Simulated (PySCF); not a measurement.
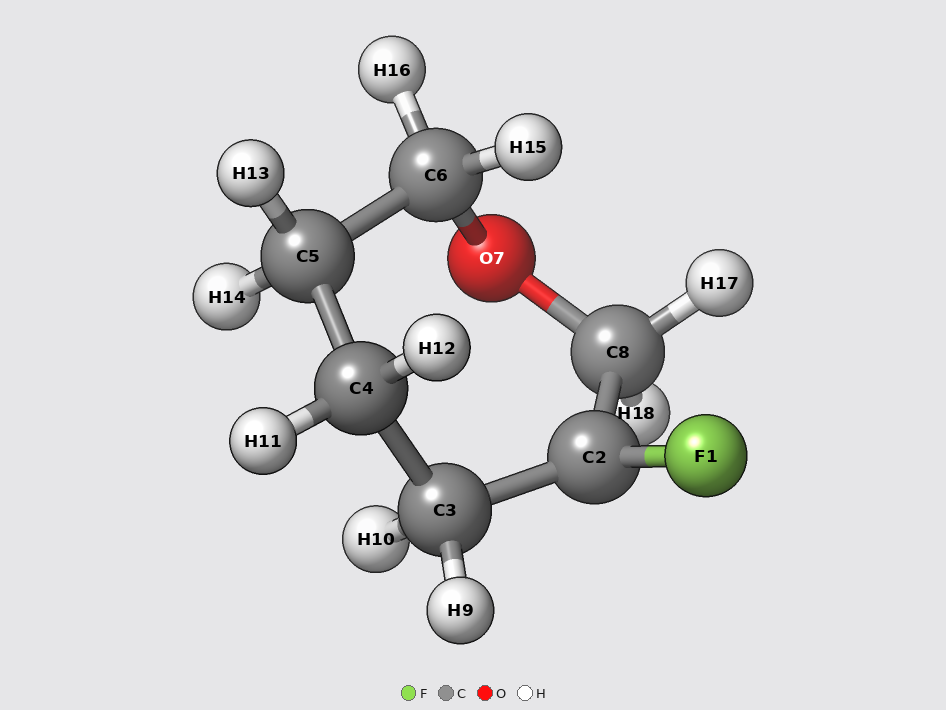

Charge 0, doublet. Computed geometry: GFN2-xTB optimisation. No frequency run is at hand to confirm it as a minimum. Computed with UKS B3LYP, pcH-1 on C F H O, non-relativistic (PySCF 2.14.0). Fermi-contact and spin-dipolar terms alone, no spin-orbit part.

Which nucleus has the largest dipolar (anisotropic) hyperfine coupling?

Answer. 19F at F1: principal values −246.5, −208.8, 455.3 MHz.

List the isotropic and dipolar parts for the nuclei with the largest dipolar parts, one of each equivalent set.

```csv
atom,isotope,a_iso (MHz),dipolar part (MHz)
F1,19F,175.0,"−246.5, −208.8, 455.3"
C2,13C,158.7,"−84.0, −81.4, 165.4"
O7,17O,−26.4,"−14.2, 6.5, 7.8"
C4,13C,65.6,"−6.1, −5.8, 11.9"
H9,1H,41.2,"−5.2, −4.8, 10.0"
H10,1H,17.7,"−5.5, −4.5, 10.0"
H18,1H,90.9,"−6.6, −3.2, 9.8"
H17,1H,25.8,"−5.4, −4.2, 9.6"
```

Run time: the PySCF run behind this (18 atoms in its input) took 82 s (wall time) on one thread of Arm Neoverse V2, with a peak memory of 0.93 GiB. The host was shared, so the time is rough.
